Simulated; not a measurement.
```xyz
7

C    -0.6515    0.4582    0.0128
Cl    0.6441   -0.5992    2.4640
Si    1.0575    0.9812    0.7237
Sn    0.1464   -1.6239    0.0371
H     1.7986   -0.3106   -0.0649
H    -0.8821    0.8509   -0.9923
H    -1.4931    0.6231    0.6991
```

Geometry: B3LYP-D3(BJ)/def2-SVP; core potentials replace the inner electrons of Sn.

Method: isolated molecule in a Gaussian basis; Kohn-Sham density functional theory, functional PBE0.

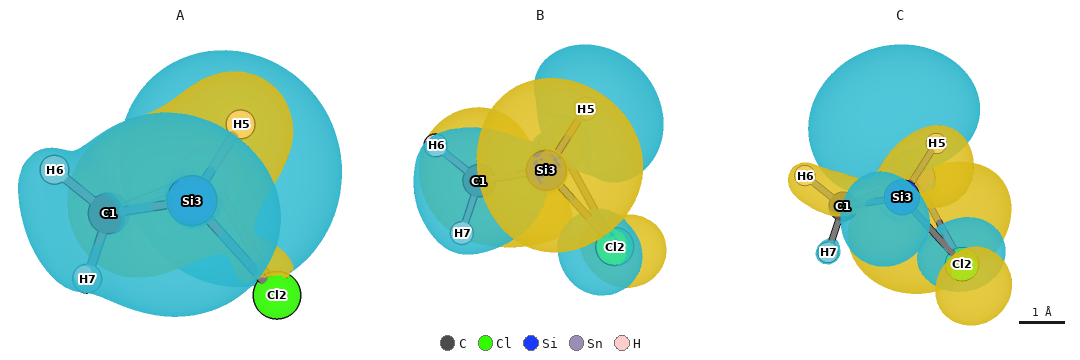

CH3ClSiSn. Three frontier orbitals at ±0.06 Å⁻³ᐟ² (yellow and cyan are the two phases), in no order.

### Order the three orbitals by energy and name them.

A is the HOMO−1 (−7.59 eV). Its weight (Hirshfeld) is mainly on Sn4 (about 45 %), Si3 (about 30 %) and C1 (about 15 %). B is the HOMO (−6.13 eV). It lies mainly on Si3 (about 40 %), Sn4 (about 25 %) and C1 (about 20 %). C is the LUMO (−2.09 eV). Its weight (Hirshfeld) is mainly on Sn4 (about 75 %), Cl2 (about 10 %) and Si3 (about 10 %).

### What is the HOMO–LUMO gap?

4.04 eV between the orbital energies.

Run time: the run behind this (7 atoms in its input) took 16 s (wall time) on one thread of Arm Neoverse V1. Launch command: `dft run input.yaml --threads 1 --pin off --max-ram 2610MiB --events-out events.jsonl --progress --plain --runs-dir runs`. The host was shared with other jobs. The program was a development build.
